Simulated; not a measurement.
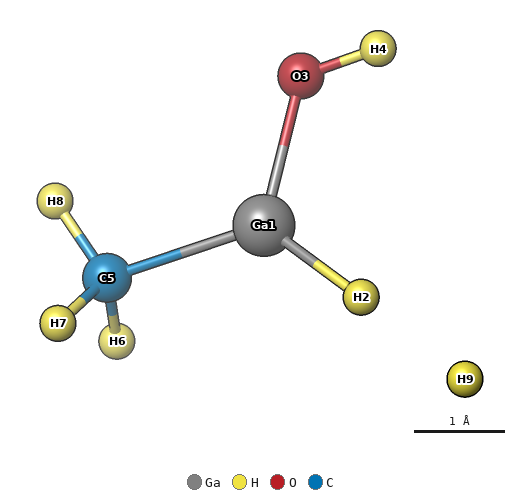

*The structure as given in the input (ball-and-stick view, seen at a tilt; atoms are numbered from 1 in the order of the input). Sticks mark near contacts.*

## CH6GaO: molecular dynamics (part 1 of 3)

The run: molecular dynamics of CH6GaO, multiplicity 2. Method and program: UKS PBE0-D4/def2-SVP.

It belongs to a series of runs on one base structure; here: dynamics from the highest image of the converged band. Figures and captions count atoms from 1; the log counts them from 0 in places.

**What the program printed**
```
Engine: dft, aarch64-unknown-linux-gnu
Functional definition: PBE0
  parameter a = 0.25
  parameter kappa = 0.804
  parameter beta = 0.06672455060314922
  exchange = (1 - a)*pbe_x(kappa = kappa, mu = beta*pi^2/3) + a*exact_x
  correlation = pbe_c(beta = beta)
968 factors; integrals over basis functions are off by at most 3.6e-4 eV
mean field evaluation 1: about -55529.1151 eV, gradient 4.8e1 eV
mean field evaluation 2: about -55498.0921 eV, gradient 9.5e1 eV
mean field evaluation 4: about -55538.1101 eV, gradient 5.5e0 eV
mean field evaluation 8: about -55538.2620 eV, gradient 1.4e-1 eV
mean field evaluation 16: about -55538.2621 eV, gradient 6.6e-5 eV
mean field -55538.26210724 eV, -2040.9934872551 hartree, gradient 1.6e-5 eV, S^2 0.752228; 0 other end points of the search recorded, 0 dependent functions left out
the calculation of the forces begins
reference -55538.26214001 eV, -2040.9934884591 hartree; 26, 25 occupied and 64, 65 virtual orbitals, 968 factors
md step     0: t =     0.00 fs  T =   300.0 K  F+E_penalty+E_count = -55538.37286507 eV  E_kin = 0.271446 eV  conserved = -55538.10141907 eV  (29 SCF iters)
these checks for a lower state are left out or cut short: starts, cluster_reference, orbital_swaps, neighbouring_geometries, increment
968 factors; integrals over basis functions are off by at most 3.6e-4 eV
mean field -55538.25979566 eV, -2040.9934023058 hartree, gradient 6.1e-5 eV, S^2 0.752405; 0 other end points of the search recorded, 0 dependent functions left out
the calculation of the forces begins
reference -55538.25982841 eV, -2040.9934035094 hartree; 26, 25 occupied and 64, 65 virtual orbitals, 968 factors
md step     1: t =     0.50 fs  T =   297.5 K  F+E_penalty+E_count = -55538.37054523 eV  E_kin = 0.269152 eV  conserved = -55538.10139359 eV  (29 SCF iters, 3 dispersion substeps)
[... from here on the SCF iterations and repeated set-up lines of each step are left out, up to the last step ...]
md step     2: t =     1.00 fs  T =   290.8 K  F+E_penalty+E_count = -55538.36445564 eV  E_kin = 0.263113 eV  conserved = -55538.10134251 eV  (27 SCF iters, 3 dispersion substeps)
md step     3: t =     1.50 fs  T =   280.8 K  F+E_penalty+E_count = -55538.35537661 eV  E_kin = 0.254096 eV  conserved = -55538.10128037 eV  (26 SCF iters, 3 dispersion substeps)
md step     4: t =     2.00 fs  T =   268.6 K  F+E_penalty+E_count = -55538.34428816 eV  E_kin = 0.243069 eV  conserved = -55538.10121878 eV  (26 SCF iters, 3 dispersion substeps)
md step     5: t =     2.50 fs  T =   255.3 K  F+E_penalty+E_count = -55538.33216269 eV  E_kin = 0.230994 eV  conserved = -55538.10116848 eV  (27 SCF iters, 3 dispersion substeps)
md step     6: t =     3.00 fs  T =   241.7 K  F+E_penalty+E_count = -55538.31980599 eV  E_kin = 0.218672 eV  conserved = -55538.10113364 eV  (27 SCF iters, 3 dispersion substeps)
md step     7: t =     3.50 fs  T =   228.4 K  F+E_penalty+E_count = -55538.30779363 eV  E_kin = 0.206682 eV  conserved = -55538.10111162 eV  (27 SCF iters, 3 dispersion substeps)
md step     8: t =     4.00 fs  T =   216.0 K  F+E_penalty+E_count = -55538.29649806 eV  E_kin = 0.195401 eV  conserved = -55538.10109728 eV  (27 SCF iters, 3 dispersion substeps)
md step     9: t =     4.50 fs  T =   204.6 K  F+E_penalty+E_count = -55538.28616816 eV  E_kin = 0.185084 eV  conserved = -55538.10108436 eV  (26 SCF iters, 3 dispersion substeps)
md step    10: t =     5.00 fs  T =   194.5 K  F+E_penalty+E_count = -55538.27702370 eV  E_kin = 0.175955 eV  conserved = -55538.10106864 eV  (27 SCF iters, 3 dispersion substeps)
md step    11: t =     5.50 fs  T =   186.0 K  F+E_penalty+E_count = -55538.26932312 eV  E_kin = 0.168274 eV  conserved = -55538.10104875 eV  (26 SCF iters, 3 dispersion substeps)
md step    12: t =     6.00 fs  T =   179.4 K  F+E_penalty+E_count = -55538.26338274 eV  E_kin = 0.162356 eV  conserved = -55538.10102724 eV  (26 SCF iters, 3 dispersion substeps)
md step    13: t =     6.50 fs  T =   175.2 K  F+E_penalty+E_count = -55538.25953710 eV  E_kin = 0.158527 eV  conserved = -55538.10100984 eV  (27 SCF iters, 3 dispersion substeps)
md step    14: t =     7.00 fs  T =   173.6 K  F+E_penalty+E_count = -55538.25804949 eV  E_kin = 0.157045 eV  conserved = -55538.10100434 eV  (27 SCF iters, 3 dispersion substeps)
md step    15: t =     7.50 fs  T =   174.6 K  F+E_penalty+E_count = -55538.25899460 eV  E_kin = 0.157977 eV  conserved = -55538.10101722 eV  (26 SCF iters, 3 dispersion substeps)
md step    16: t =     8.00 fs  T =   178.0 K  F+E_penalty+E_count = -55538.26215524 eV  E_kin = 0.161103 eV  conserved = -55538.10105250 eV  (27 SCF iters, 3 dispersion substeps)
md step    17: t =     8.50 fs  T =   183.3 K  F+E_penalty+E_count = -55538.26697021 eV  E_kin = 0.165863 eV  conserved = -55538.10110723 eV  (27 SCF iters, 3 dispersion substeps)
md step    18: t =     9.00 fs  T =   189.4 K  F+E_penalty+E_count = -55538.27257621 eV  E_kin = 0.171402 eV  conserved = -55538.10117384 eV  (27 SCF iters, 3 dispersion substeps)
md step    19: t =     9.50 fs  T =   195.3 K  F+E_penalty+E_count = -55538.27793783 eV  E_kin = 0.176700 eV  conserved = -55538.10123822 eV  (26 SCF iters, 3 dispersion substeps)
md step    20: t =    10.00 fs  T =   199.8 K  F+E_penalty+E_count = -55538.28205221 eV  E_kin = 0.180763 eV  conserved = -55538.10128905 eV  (26 SCF iters, 3 dispersion substeps)
md step    21: t =    10.50 fs  T =   202.1 K  F+E_penalty+E_count = -55538.28414868 eV  E_kin = 0.182833 eV  conserved = -55538.10131563 eV  (31 SCF iters, 3 dispersion substeps)
md step    22: t =    11.00 fs  T =   201.7 K  F+E_penalty+E_count = -55538.28384212 eV  E_kin = 0.182528 eV  conserved = -55538.10131452 eV  (27 SCF iters, 3 dispersion substeps)
md step    23: t =    11.50 fs  T =   198.8 K  F+E_penalty+E_count = -55538.28118319 eV  E_kin = 0.179894 eV  conserved = -55538.10128908 eV  (27 SCF iters, 3 dispersion substeps)
md step    24: t =    12.00 fs  T =   193.8 K  F+E_penalty+E_count = -55538.27660442 eV  E_kin = 0.175357 eV  conserved = -55538.10124713 eV  (28 SCF iters, 3 dispersion substeps)
md step    25: t =    12.50 fs  T =   187.4 K  F+E_penalty+E_count = -55538.27079368 eV  E_kin = 0.169595 eV  conserved = -55538.10119866 eV  (28 SCF iters, 3 dispersion substeps)
md step    26: t =    13.00 fs  T =   180.6 K  F+E_penalty+E_count = -55538.26453995 eV  E_kin = 0.163388 eV  conserved = -55538.10115185 eV  (28 SCF iters, 3 dispersion substeps)
md step    27: t =    13.50 fs  T =   174.1 K  F+E_penalty+E_count = -55538.25860085 eV  E_kin = 0.157489 eV  conserved = -55538.10111232 eV  (27 SCF iters, 3 dispersion substeps)
md step    28: t =    14.00 fs  T =   168.6 K  F+E_penalty+E_count = -55538.25361293 eV  E_kin = 0.152530 eV  conserved = -55538.10108284 eV  (27 SCF iters, 3 dispersion substeps)
md step    29: t =    14.50 fs  T =   164.7 K  F+E_penalty+E_count = -55538.25004852 eV  E_kin = 0.148984 eV  conserved = -55538.10106402 eV  (26 SCF iters, 3 dispersion substeps)
md step    30: t =    15.00 fs  T =   162.6 K  F+E_penalty+E_count = -55538.24820793 eV  E_kin = 0.147153 eV  conserved = -55538.10105504 eV  (26 SCF iters, 3 dispersion substeps)
md step    31: t =    15.50 fs  T =   162.7 K  F+E_penalty+E_count = -55538.24823561 eV  E_kin = 0.147181 eV  conserved = -55538.10105419 eV  (27 SCF iters, 3 dispersion substeps)
md step    32: t =    16.00 fs  T =   164.8 K  F+E_penalty+E_count = -55538.25015082 eV  E_kin = 0.149092 eV  conserved = -55538.10105888 eV  (28 SCF iters, 3 dispersion substeps)
md step    33: t =    16.50 fs  T =   168.9 K  F+E_penalty+E_count = -55538.25388513 eV  E_kin = 0.152818 eV  conserved = -55538.10106718 eV  (27 SCF iters, 3 dispersion substeps)
md step    34: t =    17.00 fs  T =   174.9 K  F+E_penalty+E_count = -55538.25931061 eV  E_kin = 0.158232 eV  conserved = -55538.10107849 eV  (29 SCF iters, 3 dispersion substeps)
md step    35: t =    17.50 fs  T =   182.5 K  F+E_penalty+E_count = -55538.26624363 eV  E_kin = 0.165149 eV  conserved = -55538.10109464 eV  (29 SCF iters, 3 dispersion substeps)
md step    36: t =    18.00 fs  T =   191.5 K  F+E_penalty+E_count = -55538.27441448 eV  E_kin = 0.173296 eV  conserved = -55538.10111875 eV  (29 SCF iters, 3 dispersion substeps)
md step    37: t =    18.50 fs  T =   201.4 K  F+E_penalty+E_count = -55538.28341731 eV  E_kin = 0.182264 eV  conserved = -55538.10115358 eV  (29 SCF iters, 3 dispersion substeps)
md step    38: t =    19.00 fs  T =   211.6 K  F+E_penalty+E_count = -55538.29267270 eV  E_kin = 0.191475 eV  conserved = -55538.10119757 eV  (28 SCF iters, 3 dispersion substeps)
md step    39: t =    19.50 fs  T =   221.3 K  F+E_penalty+E_count = -55538.30145046 eV  E_kin = 0.200205 eV  conserved = -55538.10124532 eV  (28 SCF iters, 3 dispersion substeps)
md step    40: t =    20.00 fs  T =   229.5 K  F+E_penalty+E_count = -55538.30896695 eV  E_kin = 0.207680 eV  conserved = -55538.10128649 eV  (28 SCF iters, 3 dispersion substeps)
md step    41: t =    20.50 fs  T =   235.7 K  F+E_penalty+E_count = -55538.31454610 eV  E_kin = 0.213235 eV  conserved = -55538.10131080 eV  (28 SCF iters, 3 dispersion substeps)
md step    42: t =    21.00 fs  T =   239.2 K  F+E_penalty+E_count = -55538.31778099 eV  E_kin = 0.216468 eV  conserved = -55538.10131337 eV  (28 SCF iters, 3 dispersion substeps)
md step    43: t =    21.50 fs  T =   240.2 K  F+E_penalty+E_count = -55538.31862219 eV  E_kin = 0.217329 eV  conserved = -55538.10129363 eV  (28 SCF iters, 3 dispersion substeps)
md step    44: t =    22.00 fs  T =   238.8 K  F+E_penalty+E_count = -55538.31736340 eV  E_kin = 0.216103 eV  conserved = -55538.10126088 eV  (31 SCF iters, 3 dispersion substeps)
md step    45: t =    22.50 fs  T =   235.7 K  F+E_penalty+E_count = -55538.31451183 eV  E_kin = 0.213286 eV  conserved = -55538.10122583 eV  (28 SCF iters, 3 dispersion substeps)
md step    46: t =    23.00 fs  T =   231.4 K  F+E_penalty+E_count = -55538.31061723 eV  E_kin = 0.209419 eV  conserved = -55538.10119811 eV  (27 SCF iters, 3 dispersion substeps)
md step    47: t =    23.50 fs  T =   226.5 K  F+E_penalty+E_count = -55538.30612135 eV  E_kin = 0.204939 eV  conserved = -55538.10118244 eV  (28 SCF iters, 3 dispersion substeps)
md step    48: t =    24.00 fs  T =   221.2 K  F+E_penalty+E_count = -55538.30128302 eV  E_kin = 0.200106 eV  conserved = -55538.10117739 eV  (28 SCF iters, 3 dispersion substeps)
md step    49: t =    24.50 fs  T =   215.5 K  F+E_penalty+E_count = -55538.29619084 eV  E_kin = 0.195013 eV  conserved = -55538.10117831 eV  (28 SCF iters, 3 dispersion substeps)
md step    50: t =    25.00 fs  T =   209.6 K  F+E_penalty+E_count = -55538.29083361 eV  E_kin = 0.189654 eV  conserved = -55538.10117950 eV  (28 SCF iters, 3 dispersion substeps)
md step    51: t =    25.50 fs  T =   203.4 K  F+E_penalty+E_count = -55538.28518867 eV  E_kin = 0.184012 eV  conserved = -55538.10117660 eV  (27 SCF iters, 3 dispersion substeps)
md step    52: t =    26.00 fs  T =   196.9 K  F+E_penalty+E_count = -55538.27929246 eV  E_kin = 0.178125 eV  conserved = -55538.10116750 eV  (27 SCF iters, 3 dispersion substeps)
md step    53: t =    26.50 fs  T =   190.2 K  F+E_penalty+E_count = -55538.27327670 eV  E_kin = 0.172124 eV  conserved = -55538.10115235 eV  (27 SCF iters, 3 dispersion substeps)
md step    54: t =    27.00 fs  T =   183.7 K  F+E_penalty+E_count = -55538.26736933 eV  E_kin = 0.166236 eV  conserved = -55538.10113304 eV  (27 SCF iters, 3 dispersion substeps)
md step    55: t =    27.50 fs  T =   177.7 K  F+E_penalty+E_count = -55538.26186595 eV  E_kin = 0.160753 eV  conserved = -55538.10111265 eV  (28 SCF iters, 3 dispersion substeps)
md step    56: t =    28.00 fs  T =   172.4 K  F+E_penalty+E_count = -55538.25707848 eV  E_kin = 0.155982 eV  conserved = -55538.10109598 eV  (27 SCF iters, 3 dispersion substeps)
md step    57: t =    28.50 fs  T =   168.2 K  F+E_penalty+E_count = -55538.25326369 eV  E_kin = 0.152176 eV  conserved = -55538.10108786 eV  (28 SCF iters, 3 dispersion substeps)
md step    58: t =    29.00 fs  T =   165.2 K  F+E_penalty+E_count = -55538.25054557 eV  E_kin = 0.149453 eV  conserved = -55538.10109224 eV  (27 SCF iters, 3 dispersion substeps)
md step    59: t =    29.50 fs  T =   163.3 K  F+E_penalty+E_count = -55538.24885247 eV  E_kin = 0.147741 eV  conserved = -55538.10111098 eV  (27 SCF iters, 3 dispersion substeps)
md step    60: t =    30.00 fs  T =   162.2 K  F+E_penalty+E_count = -55538.24789651 eV  E_kin = 0.146756 eV  conserved = -55538.10114083 eV  (28 SCF iters, 3 dispersion substeps)
md step    61: t =    30.50 fs  T =   161.4 K  F+E_penalty+E_count = -55538.24722267 eV  E_kin = 0.146049 eV  conserved = -55538.10117319 eV  (28 SCF iters, 3 dispersion substeps)
md step    62: t =    31.00 fs  T =   160.4 K  F+E_penalty+E_count = -55538.24633107 eV  E_kin = 0.145131 eV  conserved = -55538.10120015 eV  (28 SCF iters, 3 dispersion substeps)
md step    63: t =    31.50 fs  T =   158.7 K  F+E_penalty+E_count = -55538.24482415 eV  E_kin = 0.143612 eV  conserved = -55538.10121200 eV  (27 SCF iters, 3 dispersion substeps)
md step    64: t =    32.00 fs  T =   156.2 K  F+E_penalty+E_count = -55538.24254219 eV  E_kin = 0.141337 eV  conserved = -55538.10120488 eV  (28 SCF iters, 3 dispersion substeps)
md step    65: t =    32.50 fs  T =   153.0 K  F+E_penalty+E_count = -55538.23961993 eV  E_kin = 0.138439 eV  conserved = -55538.10118119 eV  (29 SCF iters, 3 dispersion substeps)
md step    66: t =    33.00 fs  T =   149.5 K  F+E_penalty+E_count = -55538.23644829 eV  E_kin = 0.135300 eV  conserved = -55538.10114809 eV  (27 SCF iters, 3 dispersion substeps)
md step    67: t =    33.50 fs  T =   146.4 K  F+E_penalty+E_count = -55538.23356110 eV  E_kin = 0.132446 eV  conserved = -55538.10111498 eV  (31 SCF iters, 3 dispersion substeps)
md step    68: t =    34.00 fs  T =   144.1 K  F+E_penalty+E_count = -55538.23149206 eV  E_kin = 0.130403 eV  conserved = -55538.10108928 eV  (28 SCF iters, 3 dispersion substeps)
md step    69: t =    34.50 fs  T =   143.2 K  F+E_penalty+E_count = -55538.23065434 eV  E_kin = 0.129579 eV  conserved = -55538.10107559 eV  (27 SCF iters, 3 dispersion substeps)
md step    70: t =    35.00 fs  T =   143.9 K  F+E_penalty+E_count = -55538.23126764 eV  E_kin = 0.130193 eV  conserved = -55538.10107512 eV  (28 SCF iters, 3 dispersion substeps)
md step    71: t =    35.50 fs  T =   146.2 K  F+E_penalty+E_count = -55538.23333792 eV  E_kin = 0.132251 eV  conserved = -55538.10108659 eV  (28 SCF iters, 3 dispersion substeps)
md step    72: t =    36.00 fs  T =   149.8 K  F+E_penalty+E_count = -55538.23667793 eV  E_kin = 0.135571 eV  conserved = -55538.10110703 eV  (27 SCF iters, 3 dispersion substeps)
md step    73: t =    36.50 fs  T =   154.5 K  F+E_penalty+E_count = -55538.24095585 eV  E_kin = 0.139824 eV  conserved = -55538.10113224 eV  (27 SCF iters, 3 dispersion substeps)
md step    74: t =    37.00 fs  T =   159.8 K  F+E_penalty+E_count = -55538.24576325 eV  E_kin = 0.144606 eV  conserved = -55538.10115733 eV  (27 SCF iters, 3 dispersion substeps)
md step    75: t =    37.50 fs  T =   165.2 K  F+E_penalty+E_count = -55538.25069325 eV  E_kin = 0.149516 eV  conserved = -55538.10117753 eV  (27 SCF iters, 3 dispersion substeps)
md step    76: t =    38.00 fs  T =   170.4 K  F+E_penalty+E_count = -55538.25541478 eV  E_kin = 0.154225 eV  conserved = -55538.10118949 eV  (27 SCF iters, 3 dispersion substeps)
md step    77: t =    38.50 fs  T =   175.2 K  F+E_penalty+E_count = -55538.25972335 eV  E_kin = 0.158531 eV  conserved = -55538.10119284 eV  (28 SCF iters, 3 dispersion substeps)
md step    78: t =    39.00 fs  T =   179.4 K  F+E_penalty+E_count = -55538.26354972 eV  E_kin = 0.162360 eV  conserved = -55538.10118955 eV  (28 SCF iters, 3 dispersion substeps)
md step    79: t =    39.50 fs  T =   183.2 K  F+E_penalty+E_count = -55538.26692599 eV  E_kin = 0.165742 eV  conserved = -55538.10118372 eV  (28 SCF iters, 3 dispersion substeps)
md step    80: t =    40.00 fs  T =   186.5 K  F+E_penalty+E_count = -55538.26992473 eV  E_kin = 0.168746 eV  conserved = -55538.10117910 eV  (28 SCF iters, 3 dispersion substeps)
md step    81: t =    40.50 fs  T =   189.5 K  F+E_penalty+E_count = -55538.27260636 eV  E_kin = 0.171430 eV  conserved = -55538.10117636 eV  (28 SCF iters, 3 dispersion substeps)
md step    82: t =    41.00 fs  T =   192.1 K  F+E_penalty+E_count = -55538.27500967 eV  E_kin = 0.173837 eV  conserved = -55538.10117273 eV  (28 SCF iters, 3 dispersion substeps)
md step    83: t =    41.50 fs  T =   194.5 K  F+E_penalty+E_count = -55538.27719481 eV  E_kin = 0.176030 eV  conserved = -55538.10116468 eV  (28 SCF iters, 3 dispersion substeps)
md step    84: t =    42.00 fs  T =   196.9 K  F+E_penalty+E_count = -55538.27930711 eV  E_kin = 0.178160 eV  conserved = -55538.10114710 eV  (27 SCF iters, 3 dispersion substeps)
md step    85: t =    42.50 fs  T =   199.5 K  F+E_penalty+E_count = -55538.28162536 eV  E_kin = 0.180502 eV  conserved = -55538.10112290 eV  (28 SCF iters, 3 dispersion substeps)
md step    86: t =    43.00 fs  T =   202.7 K  F+E_penalty+E_count = -55538.28452698 eV  E_kin = 0.183428 eV  conserved = -55538.10109927 eV  (26 SCF iters, 3 dispersion substeps)
md step    87: t =    43.50 fs  T =   207.0 K  F+E_penalty+E_count = -55538.28837916 eV  E_kin = 0.187293 eV  conserved = -55538.10108586 eV  (27 SCF iters, 3 dispersion substeps)
md step    88: t =    44.00 fs  T =   212.5 K  F+E_penalty+E_count = -55538.29339124 eV  E_kin = 0.192301 eV  conserved = -55538.10109062 eV  (27 SCF iters, 3 dispersion substeps)
md step    89: t =    44.50 fs  T =   219.3 K  F+E_penalty+E_count = -55538.29949794 eV  E_kin = 0.198383 eV  conserved = -55538.10111513 eV  (28 SCF iters, 3 dispersion substeps)
md step    90: t =    45.00 fs  T =   226.8 K  F+E_penalty+E_count = -55538.30633242 eV  E_kin = 0.205178 eV  conserved = -55538.10115461 eV  (30 SCF iters, 3 dispersion substeps)
md step    91: t =    45.50 fs  T =   234.4 K  F+E_penalty+E_count = -55538.31329796 eV  E_kin = 0.212098 eV  conserved = -55538.10120018 eV  (28 SCF iters, 3 dispersion substeps)
md step    92: t =    46.00 fs  T =   241.4 K  F+E_penalty+E_count = -55538.31970313 eV  E_kin = 0.218460 eV  conserved = -55538.10124274 eV  (27 SCF iters, 3 dispersion substeps)
md step    93: t =    46.50 fs  T =   247.2 K  F+E_penalty+E_count = -55538.32490107 eV  E_kin = 0.223626 eV  conserved = -55538.10127479 eV  (27 SCF iters, 3 dispersion substeps)
md step    94: t =    47.00 fs  T =   251.0 K  F+E_penalty+E_count = -55538.32839406 eV  E_kin = 0.227098 eV  conserved = -55538.10129572 eV  (27 SCF iters, 3 dispersion substeps)
md step    95: t =    47.50 fs  T =   252.6 K  F+E_penalty+E_count = -55538.32987016 eV  E_kin = 0.228565 eV  conserved = -55538.10130474 eV  (28 SCF iters, 3 dispersion substeps)
md step    96: t =    48.00 fs  T =   251.9 K  F+E_penalty+E_count = -55538.32920345 eV  E_kin = 0.227900 eV  conserved = -55538.10130370 eV  (28 SCF iters, 3 dispersion substeps)
md step    97: t =    48.50 fs  T =   248.8 K  F+E_penalty+E_count = -55538.32642441 eV  E_kin = 0.225130 eV  conserved = -55538.10129457 eV  (27 SCF iters, 3 dispersion substeps)
md step    98: t =    49.00 fs  T =   243.6 K  F+E_penalty+E_count = -55538.32168760 eV  E_kin = 0.220409 eV  conserved = -55538.10127907 eV  (27 SCF iters, 3 dispersion substeps)
md step    99: t =    49.50 fs  T =   236.5 K  F+E_penalty+E_count = -55538.31524519 eV  E_kin = 0.213988 eV  conserved = -55538.10125761 eV  (27 SCF iters, 3 dispersion substeps)
md step   100: t =    50.00 fs  T =   227.9 K  F+E_penalty+E_count = -55538.30743377 eV  E_kin = 0.206202 eV  conserved = -55538.10123140 eV  (27 SCF iters, 3 dispersion substeps)
md step   101: t =    50.50 fs  T =   218.2 K  F+E_penalty+E_count = -55538.29866509 eV  E_kin = 0.197465 eV  conserved = -55538.10119984 eV  (27 SCF iters, 3 dispersion substeps)
md step   102: t =    51.00 fs  T =   208.1 K  F+E_penalty+E_count = -55538.28942827 eV  E_kin = 0.188265 eV  conserved = -55538.10116337 eV  (27 SCF iters, 3 dispersion substeps)
md step   103: t =    51.50 fs  T =   198.0 K  F+E_penalty+E_count = -55538.28029177 eV  E_kin = 0.179167 eV  conserved = -55538.10112492 eV  (27 SCF iters, 3 dispersion substeps)
md step   104: t =    52.00 fs  T =   188.8 K  F+E_penalty+E_count = -55538.27188689 eV  E_kin = 0.170804 eV  conserved = -55538.10108240 eV  (27 SCF iters, 3 dispersion substeps)
md step   105: t =    52.50 fs  T =   181.1 K  F+E_penalty+E_count = -55538.26488646 eV  E_kin = 0.163844 eV  conserved = -55538.10104242 eV  (26 SCF iters, 3 dispersion substeps)
```

Run time: the PBE0-D4/def2-SVP dynamics run behind this (9 atoms in its input) took 5.2 min of wall time on 4 threads of Arm Neoverse V1, with a peak memory of 0.26 GiB. The command was `dft run input.yaml --threads 4 --pin off --max-ram 5120MiB --backend cpu --events-out ev --progress --plain --runs-dir out`. The host was shared, and the program was a development build.
